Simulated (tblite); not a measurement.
B2H5 (charge −1): frequency calculation

System: B2H5, charge −1.
Method: GFN2-xTB harmonic vibrations, gas phase (tblite 0.8.0).

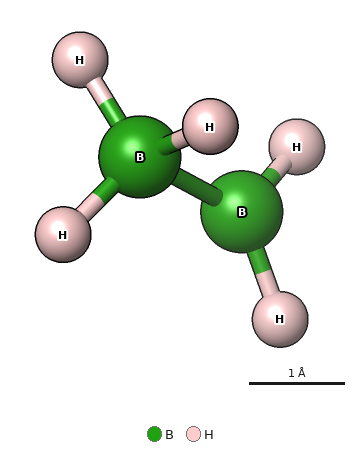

*The structure as given in the input (ball-and-stick view, seen at a tilt).*

Bond lengths as drawn: B–B 1.67 Å and B–H 1.20 to 1.25 Å.

## Input
```
{"job": {"kind": "ir", "xc": "GFN2-xTB", "basis": "xTB"}, "charge": -1, "multiplicity": 1}
B      0.954763     0.103821    -0.034057
B     -0.706616    -0.095195    -0.083144
H      1.740953    -0.758570     0.261365
H      1.523743     1.157605    -0.156265
H     -1.056082     0.120695     1.095214
H     -1.115095    -1.229790    -0.357751
H     -1.334998     0.711242    -0.779517
```

The first line tells a small driver script what to run in tblite; the rest is the geometry in Å.

Command:
```bash
OMP_NUM_THREADS=1 python <driver script> task.json out
```

## Output
```
mode    cm-1     km/mol
  1     185.3      0.71
  2     349.8     28.74
  3     541.9     17.34
  4     779.0     56.64
  5     865.1     99.83
  6     904.6     14.79
  7    1164.3    263.86
  8    1240.7     76.53
  9    1250.5    275.05
 10    1272.8    138.76
 11    1897.5    749.18
 12    1965.3    755.52
 13    2111.3    420.59
 14    2272.7    640.44
 15    2351.7    327.70
ZPE 114.557  H(298)-E 128.154  G(298)-E 52.650 kJ/mol  S 253.24 J/(mol K)
```

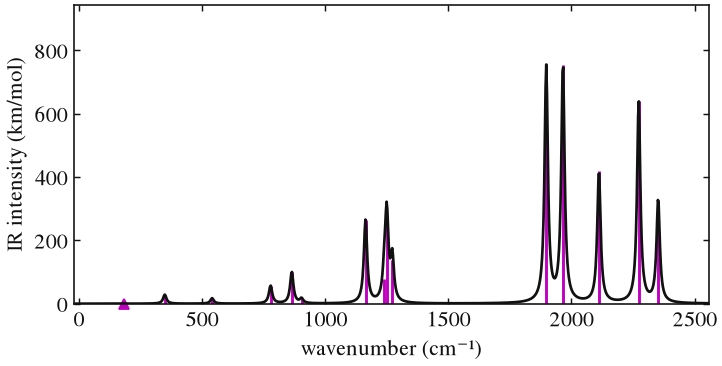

*Harmonic infrared spectrum, unscaled: sticks (degenerate modes added up, dark ones marked on the axis) with a Lorentzian envelope of 16 cm⁻¹ full width, scaled to the tallest stick.*

15 modes from 185 to 2352 cm⁻¹, none imaginary. The strongest line is at 1965 cm⁻¹ (756 km/mol). All modes, in cm⁻¹ (km/mol): 185 (0.7), 350 (29), 542 (17.3), 779 (57), 865 (100), 905 (14.8), 1164 (264), 1241 (77), 1250 (275), 1273 (139), 1898 (749), 1965 (756), 2111 (421), 2273 (640), 2352 (328).

## Key numbers

- outcome: converged
- total energy: −140.3384 eV
- zero-point energy: 27.3800 kcal/mol
- hardware: 1 CPU thread, shared host
- peak memory: 0.19 GiB

The GFN2-xTB harmonic vibrations run behind this (7 atoms in its input) took 0.11 s on one thread of AMD EPYC 7B13. The machine was shared, so the time is rough.
